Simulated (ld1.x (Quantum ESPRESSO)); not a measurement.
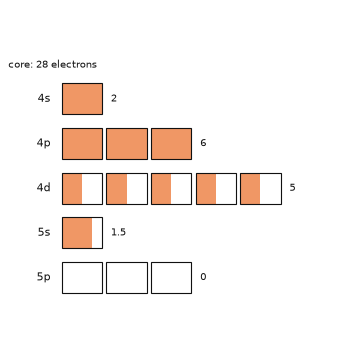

The valence shells of the reference configuration: a box for each of the 2l + 1 orbitals, shaded by the share of the shell that is filled, with the electron count at the right. The shells are those of the unaltered input.

**Run report: Tc, pseudopotential generation**

- system: technetium (Tc, Z = 43), core [Ar] 3d10, reference valence 4s2 4p6 4d5 5s1.5 5p0 (an ion of charge +0.5), valence charge 15. (This line and the method describe the unaltered input from which the odd one was made.)
- method: TM potential, PBE, scalar-relativistic, made with ld1.x (Quantum ESPRESSO) 7.5

## Outcome

- outcome: refused by the program
- hardware: 1 CPU thread, shared host

## Diagnosis

One thing in this input was made wrong on purpose: pseudotype changed from 2 to 5. The generator stopped with the message “ld1_readin: specify correct pseudotype”.

## Input file
```
 &input
   title='Tc', zed=43., rel=1, dft='PBE', iswitch=3,
   config='[Kr] 4d5 5s1.5 5p0',
   nld=3, rlderiv=1.85, eminld=-8.0, emaxld=5.0, deld=0.04
 /
 &inputp
   pseudotype=5, tm=.true., lloc=2,
   nlcc=.true., new_core_ps=.true., rcore=1.10,
   file_pseudopw='Tc.UPF', file_wfcaegen='ae.wfc', file_wfcncgen='nc.wfc', file_beta='beta', file_chi='chi'
 /
3
4S  1  0   2.00   0.00  1.15  1.15  0.0
4P  2  1   6.00   0.00  1.60  1.60  0.0
4D  3  2   5.00   0.00  1.70  1.70  0.0
 &test
   configts(1)='4s2 4p6 4d5 5s1.5 5p0'
 /
```

Command:
```bash
ld1.x < Tc.in > Tc.out
```

## Output
```
     Program LD1 v.7.5

 %%%%%%%%%%%%%%%%%%%%%%%%%%%%%%%%%%%%%%%%%%%%%%%%%%%%%%%%%%%%%%%%%%%%%%%%%%%%%%
     Error in routine ld1_readin (1):
     specify correct pseudotype
 %%%%%%%%%%%%%%%%%%%%%%%%%%%%%%%%%%%%%%%%%%%%%%%%%%%%%%%%%%%%%%%%%%%%%%%%%%%%%%

     stopping ...
```

Time and hardware: the run behind this lasted 0.01 s of wall time on one thread (processor not recorded).
